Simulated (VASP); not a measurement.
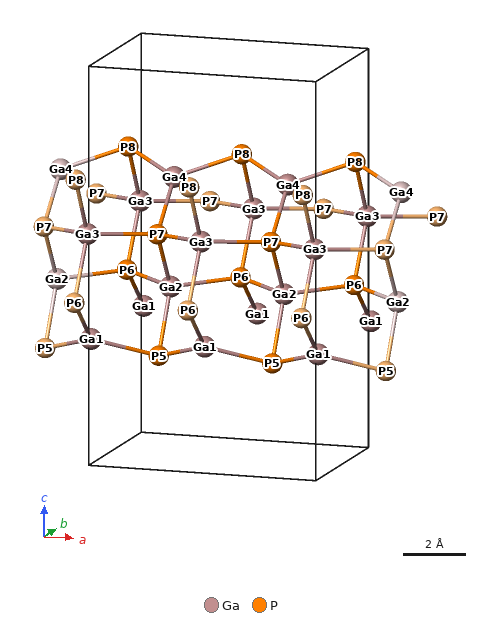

**Figure 1.** The input geometry (ball-and-stick view of the 2 × 1 repeat of the cell, with the vacuum cut short, seen slightly off an axis; neighbours outside the cell are drawn fainter; atoms are numbered from 1 in the order of the input). Near neighbours in the crystal (not all of them lie inside the picture): Ga has 3 P at 2.35 Å; Ga has 4 P at 2.39 to 2.44 Å; P has 3 Ga at 2.35 to 2.39 Å; P has 4 Ga at 2.35 to 2.44 Å.

## Workfunction calculation, with input and output: GaP (part 1 of 2)

The run: workfunction calculation of GaP (slab, 8 atoms in the cell). Method and program: Kohn-Sham DFT of a periodic cell, PBE, VASP PAW PBE potentials, recommended, no spin polarisation (VASP 6.6.1).

**INCAR**
```
PREC = Accurate
ENCUT = 240
EDIFF = 1E-6
ISMEAR = 0
SIGMA = 0.05
LREAL = F
LASPH = T
NELM = 60
ALGO = Normal
ISIF = 2
LWAVE = F
LCHARG = T
LDIPOL = T
IDIPOL = 3
DIPOL = 0.5 0.5 0.500
GGA = PE
LVHAR = T
LVACPOTAV = T
KPAR = 2
```

**KPOINTS**
```
Automatic mesh
0
Gamma
  9 6 1
```

**POSCAR**
```
GaP                                     
1.0
    3.8928208300      0.0000000000      0.0000000000
    0.0000000000      5.5052800000      0.0000000000
    0.0000000000      0.0000000000     24.5564214300
  Ga              P             
     4     4
Direct
     0.0000000000000000    0.0454456480295755    0.3987626572822688
     0.5000000000000000    0.4757644160099439    0.4556909345149836
     0.0000000000000000    0.9757644160099438    0.5443090654850163
     0.5000000000000000    0.5454456480295756    0.6012373427177311
     0.5000000000000000    0.2521765267369130    0.3720739029820430
     0.0000000000000000    0.7266134092235674    0.4621869092086018
     0.5000000000000000    0.2266134092235675    0.5378130907913979
     0.0000000000000000    0.7521765267369132    0.6279260970179571
```

Hardware: 2 threads of Intel Xeon @ 2.50GHz (Skylake/Cascade Lake), 128 GiB of memory available, shared host.

Launched with:
```bash
cat potpaw_PBE.64/Ga_d/POTCAR potpaw_PBE.64/P/POTCAR > POTCAR
mpirun -np 2 vasp_std > vasp.out
```

**OSZICAR**
```
N       E                     dE             d eps       ncg     rms          rms(c)
DAV:   1     0.372712480614E+03    0.37271E+03   -0.23686E+04  2208   0.952E+02
DAV:   2     0.156643446374E+01   -0.37115E+03   -0.36508E+03  2256   0.264E+02
DAV:   3    -0.342034127315E+02   -0.35770E+02   -0.35605E+02  1959   0.886E+01
DAV:   4    -0.358886178709E+02   -0.16852E+01   -0.16819E+01  2432   0.210E+01
DAV:   5    -0.359186236515E+02   -0.30006E-01   -0.29995E-01  2436   0.265E+00    0.950E+00
DAV:   6    -0.345161199261E+02    0.14025E+01   -0.29464E+00  2520   0.167E+01    0.582E+00
DAV:   7    -0.343663696874E+02    0.14975E+00   -0.16755E+00  1978   0.636E+00    0.158E+00
DAV:   8    -0.343565403460E+02    0.98293E-02   -0.28966E-01  2189   0.509E+00    0.684E-01
DAV:   9    -0.343571752302E+02   -0.63488E-03   -0.25353E-02  2032   0.132E+00    0.237E-01
DAV:  10    -0.343576393361E+02   -0.46411E-03   -0.34126E-03  2248   0.652E-01    0.115E-01
DAV:  11    -0.343577980333E+02   -0.15870E-03   -0.12425E-03  1957   0.311E-01    0.407E-02
DAV:  12    -0.343578513464E+02   -0.53313E-04   -0.38018E-04  2096   0.177E-01    0.340E-02
DAV:  13    -0.343579734465E+02   -0.12210E-03   -0.13503E-04  1959   0.139E-01    0.181E-02
DAV:  14    -0.343582274457E+02   -0.25400E-03   -0.16964E-04  1866   0.734E-02    0.997E-03
DAV:  15    -0.343584441335E+02   -0.21669E-03   -0.28773E-05  2359   0.294E-02    0.696E-03
DAV:  16    -0.343586001362E+02   -0.15600E-03   -0.88409E-06  1618   0.231E-02    0.558E-03
DAV:  17    -0.343587017363E+02   -0.10160E-03   -0.55973E-06  1477   0.742E-03    0.187E-03
DAV:  18    -0.343587466545E+02   -0.44918E-04   -0.17222E-06  1407   0.104E-02    0.128E-03
DAV:  19    -0.343587710659E+02   -0.24411E-04   -0.92338E-07  1303   0.460E-03    0.680E-04
DAV:  20    -0.343587728134E+02   -0.17475E-05   -0.87830E-08  1200   0.294E-03    0.416E-04
DAV:  21    -0.343587754238E+02   -0.26104E-05   -0.16174E-07  1165   0.244E-03    0.459E-04
DAV:  22    -0.343587755519E+02   -0.12801E-06   -0.22728E-08  1040   0.129E-03
   1 F= -.34358776E+02 E0= -.34358776E+02  d E =-.306669E-14
```

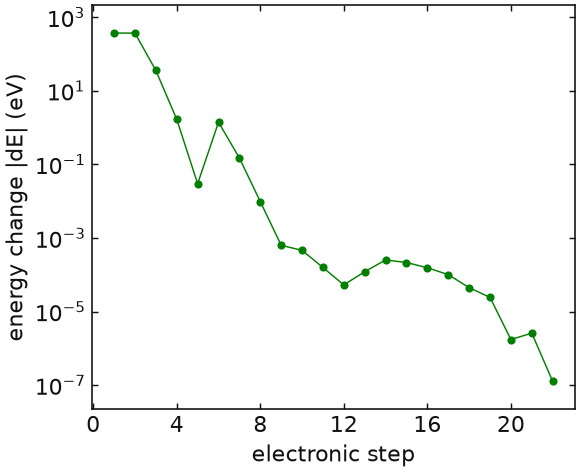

**Figure 2.** Convergence of the self-consistent field: energy change |dE| against the electronic step. It takes 22 electronic steps. The density is held fixed in the first few steps, and dE rises again when its update begins.

**Parts of OUTCAR**
```
PREC = Accurate
   ENCUT = 240
   EDIFF = 1E-6
   ISMEAR = 0
   LREAL = F
   LASPH = T
   NELM = 60
   ISIF = 2
   GGA = PE

 ion  position               nearest neighbor table
   1  0.000  0.045  0.399-   6 2.35   5 2.35   5 2.35
   2  0.500  0.476  0.456-   6 2.39   6 2.39   5 2.39   7 2.44
   3  0.000  0.976  0.544-   7 2.39   7 2.39   8 2.39   6 2.44
   4  0.500  0.545  0.601-   7 2.35   8 2.35   8 2.35
   5  0.500  0.252  0.372-   1 2.35   1 2.35   2 2.39
   6  0.000  0.727  0.462-   1 2.35   2 2.39   2 2.39   3 2.44
   7  0.500  0.227  0.538-   4 2.35   3 2.39   3 2.39   2 2.44
   8  0.000  0.752  0.628-   4 2.35   4 2.35   3 2.39

  LATTYP: Found a simple orthorhombic cell.
 ALAT       =     3.8928208300
 B/A-ratio  =     1.4142135589
 C/A-ratio  =     6.3081304027

  Lattice vectors:

 A1 = (   3.8928208300,   0.0000000000,   0.0000000000)
 A2 = (   0.0000000000,   5.5052800000,   0.0000000000)
 A3 = (   0.0000000000,   0.0000000000,  24.5564214300)

Analysis of symmetry for initial positions (statically):
=====================================================================
 Subroutine PRICEL returns:
 Original cell was already a primitive cell.

 Routine SETGRP: Setting up the symmetry group for a
 simple orthorhombic supercell.

 Subroutine GETGRP returns: Found  4 space group operations
 (whereof  2 operations were pure point group operations)
 out of a pool of  8 trial point group operations.

The static configuration has the point symmetry C_1h.
 The point group associated with its full space group is C_2v.

Analysis of symmetry for dynamics (positions and initial velocities):
=====================================================================
 Subroutine PRICEL returns:
 Original cell was already a primitive cell.

 Routine SETGRP: Setting up the symmetry group for a
 simple orthorhombic supercell.

 Subroutine GETGRP returns: Found  4 space group operations
 (whereof  2 operations were pure point group operations)
 out of a pool of  8 trial point group operations.

The dynamic configuration has the point symmetry C_1h.
 The point group associated with its full space group is C_2v.

 Subroutine INISYM returns: Found  4 space group operations
 (whereof  2 operations are pure point group operations),
 and found     1 'primitive' translations

----------------------------------------------------------------------------------------

                                     Primitive cell

  volume of cell :     526.2704

  direct lattice vectors                    reciprocal lattice vectors
     3.892820830  0.000000000  0.000000000     0.256883130  0.000000000  0.000000000
     0.000000000  5.505280000  0.000000000     0.000000000  0.181643804  0.000000000
     0.000000000  0.000000000 24.556421430     0.000000000  0.000000000  0.040722546

  length of vectors
     3.892820830  5.505280000 24.556421430     0.256883130  0.181643804  0.040722546

  position of ions in fractional coordinates (direct lattice)
     0.000000000  0.045445648  0.398762657
     0.500000000  0.475764416  0.455690935
     0.000000000  0.975764416  0.544309065
     0.500000000  0.545445648  0.601237343
     0.500000000  0.252176527  0.372073903
     0.000000000  0.726613409  0.462186909
     0.500000000  0.226613409  0.537813091
     0.000000000  0.752176527  0.627926097

  ion indices of the primitive-cell ions
   primitive index   ion index
                 1           1
                 2           2
                 3           3
                 4           4
                 5           5
                 6           6
                 7           7
                 8           8

----------------------------------------------------------------------------------------

 KPOINTS: Automatic mesh

Automatic generation of k-mesh.
 Grid dimensions read from file:
 generate k-points for:    9    6    1

 Generating k-lattice:

  Cartesian coordinates                     Fractional coordinates (reciprocal lattice)
     0.028542570  0.000000000  0.000000000     0.111111111  0.000000000  0.000000000
     0.000000000  0.030273967  0.000000000     0.000000000  0.166666667  0.000000000
     0.000000000  0.000000000  0.040722546     0.000000000  0.000000000  1.000000000

  Length of vectors
     0.028542570  0.030273967  0.040722546

  Shift w.r.t. Gamma in fractional coordinates (k-lattice)
     0.000000000  0.000000000  0.000000000

 Subroutine IBZKPT returns following result:
 ===========================================

 Found     20 irreducible k-points:

 Following reciprocal coordinates:
            Coordinates               Weight
  0.000000  0.000000  0.000000      1.000000
  0.111111  0.000000  0.000000      2.000000
  0.222222  0.000000  0.000000      2.000000
  0.333333  0.000000  0.000000      2.000000
  0.444444  0.000000  0.000000      2.000000
  0.000000  0.166667  0.000000      2.000000
  0.111111  0.166667  0.000000      4.000000
  0.222222  0.166667  0.000000      4.000000
  0.333333  0.166667  0.000000      4.000000
  0.444444  0.166667  0.000000      4.000000
  0.000000  0.333333  0.000000      2.000000
  0.111111  0.333333  0.000000      4.000000
  0.222222  0.333333  0.000000      4.000000
  0.333333  0.333333  0.000000      4.000000
  0.444444  0.333333  0.000000      4.000000
  0.000000  0.500000  0.000000      1.000000
  0.111111  0.500000  0.000000      2.000000
  0.222222  0.500000  0.000000      2.000000
  0.333333  0.500000  0.000000      2.000000
  0.444444  0.500000  0.000000      2.000000
   k-points           NKPTS =     20   k-points in BZ     NKDIM =     20   number of bands    NBANDS=     43
   number of dos      NEDOS =    301   number of ions     NIONS =      8
   total plane-waves  NPLWV =  70560
   dimension x,y,z NGX =    20 NGY =   28 NGZ =  126
   dimension x,y,z NGXF=    40 NGYF=   56 NGZF=  252
   ions per type =               4   4
   NGX,Y,Z   is equivalent  to a cutoff of   8.54,  8.46,  8.53 a.u.
   NGXF,Y,Z  is equivalent  to a cutoff of  17.08, 16.91, 17.06 a.u.
 SYSTEM =  unknown system
   PREC   = accura    normal or accurate (medium, high low for compatibility)
   ISTART =      0    job   : 0-new  1-cont  2-samecut
   ICHARG =      2    charge: 1-file 2-atom 10-const
   ISPIN  =      1    spin polarized calculation?
   LNONCOLLINEAR =      F non collinear calculations
   LSORBIT =      F    spin-orbit coupling
   LASPH  =      T    aspherical Exc in radial PAW
   ENCUT  =  240.0 eV  17.64 Ry    4.20 a.u.   4.92  6.95 31.02*2*pi/ulx,y,z
   NELM   =     60;   NELMIN=  2; NELMDL= -5     # of ELM steps
   EDIFF  = 0.1E-05   stopping-criterion for ELM
   LREAL  =      F    real-space projection
   EDIFFG = 0.1E-04   stopping-criterion for IOM
   NSW    =      0    number of steps for IOM
   IBRION =     -1    ionic relax: 0-MD 1-quasi-New 2-CG
   NFREE  =      0    steps in history (QN), initial steepest desc. (CG)
   ISIF   =      2    stress and relaxation
   ISYM   =      2    0-nonsym 1-usesym 2-fastsym
   POTIM  = 0.5000    time-step for ionic-motion
   TEBEG  =    0.0;   TEEND  =   0.0 temperature during run
   PSTRESS=    0.0 pullay stress
   NELECT =      72.0000    total number of electrons
   NUPDOWN=      -1.0000    fix difference up-down
   EMIN   =  10.00;   EMAX   =-10.00  energy-range for DOS
   EFERMI =   0.00;   METHOD = LEGACY
   ISMEAR =     0;   SIGMA  =   0.05  broadening in eV -4-tet -1-fermi 0-gaus
   EFERMI_NEDOS =   21; number of points for ismear=-14 and -15
   IALGO  =     38    algorithm
   IMIX   =      4    mixing-type and parameters
     AMIX     =   0.40;   BMIX     =  1.00
     AMIX_MAG =   1.60;   BMIX_MAG =  1.00
  volume/ion in A,a.u.               =      65.78       443.93
  Fermi-wavevector in a.u.,A,eV,Ry     =   0.843560  1.594097  9.681819  0.711594
  Thomas-Fermi vector in A             =   1.958447
   LORBIT       =      0    0 simple, 1 ext, 2 COOP (PROOUT), +10 PAW based schemes
   GGA     = PE    functional components
   LHFCALC =     F    Hartree Fock is set to
   AEXX    =    0.0000 exact exchange contribution
   IVDW    =     0    specifies the selected vdW correction
   LEPSILON=     F    determine dielectric tensor
   LRPA    =     F    only Hartree local field effects (RPA)
 non-spin polarized calculation
 Gauss-broadening in eV      SIGMA  =   0.05
  energy-cutoff  :      240.00
  volume of cell :      526.27
 maximum number of plane-waves:      4512
 NGX is ok and might be reduce to    20
   NGX =  9   NGY = 13   NGZ = 63

 number of electron      71.9999968 magnetization

 dipolmoment           0.000000      0.000000     -0.000000 electrons x Angstroem

 Free energy of the ion-electron system (eV)
  ---------------------------------------------------
  ext. energy  EPLUGINS =         0.00000000
  ---------------------------------------------------
  free energy    TOTEN  =       -34.35877555 eV

  energy without entropy =      -34.35877555  energy(sigma->0) =      -34.35877555

 E-fermi :  -2.0704     XC(G=0):  -3.7225     alpha+bet : -3.3453

 val. band max:       -2.3246432208   @ k =   0.0000   0.0000   0.0000
 cond. band min:      -1.0173055333   @ k =   0.4444   0.0000   0.0000
 fundamental gap:      1.3073376875
 Fermi energy:        -2.0703741854
```

Time and hardware: the VASP run behind this took 2.3 min on 2 MPI ranks of Intel Xeon Platinum 8259CL (Skylake/Cascade Lake). The machine was shared with other jobs, which can slow a run.
